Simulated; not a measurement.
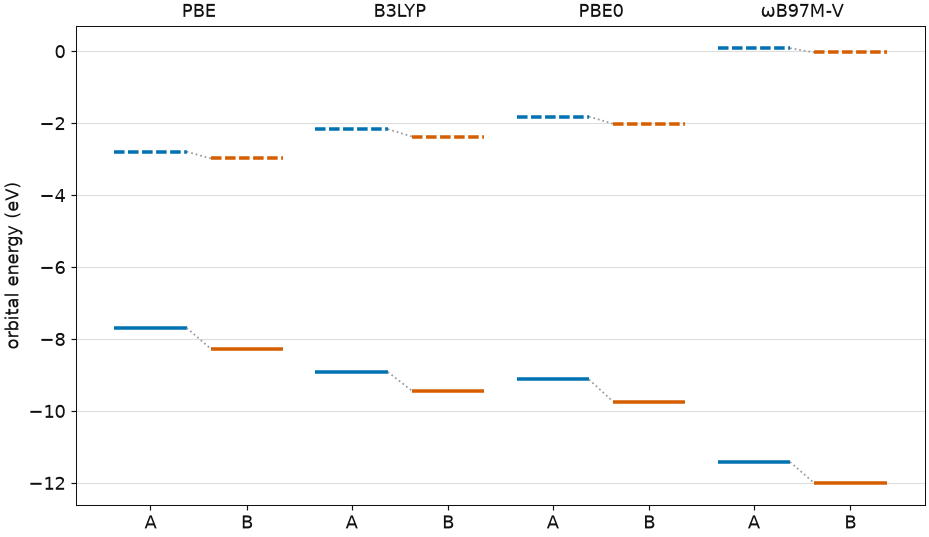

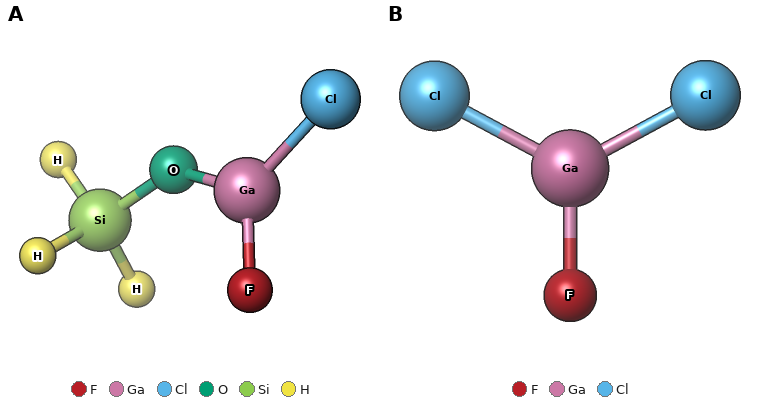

One change: A, GaSiH₃OClF (SMILES [F][Ga]([Cl])[O][SiH3]), becomes B, GaCl₂F (SMILES [F][Ga]([Cl])[Cl]). SiH₃O (bound through O) on Ga is replaced by Cl. HOMO (solid) and LUMO (dashed) computed in def2-TZVPP at PBE0-D4/def2-TZVP geometries, both minima by their frequencies, gas phase. Empty levels above zero depend strongly on the basis.

What does the change do to HOMO and LUMO?

PBE: the HOMO falls by 0.58 eV, the LUMO falls by 0.19 eV, and the separation goes from 4.90 to 5.29 eV. B3LYP: the HOMO falls by 0.52 eV, the LUMO falls by 0.21 eV, and the separation goes from 6.75 to 7.07 eV. PBE0: the HOMO falls by 0.62 eV, the LUMO falls by 0.20 eV, and the separation goes from 7.31 to 7.72 eV. ωB97M-V: the HOMO falls by 0.59 eV, the LUMO falls by 0.12 eV, and the separation goes from 11.50 to 11.97 eV.

Do the functionals agree on the effect?

They agree on the direction for both levels; the HOMO shift lies between −0.62 and −0.52 eV and the LUMO shift between −0.21 and −0.12 eV, while the separations themselves differ by up to 6.7 eV between functionals.

Note: one conformer of each flexible molecule.
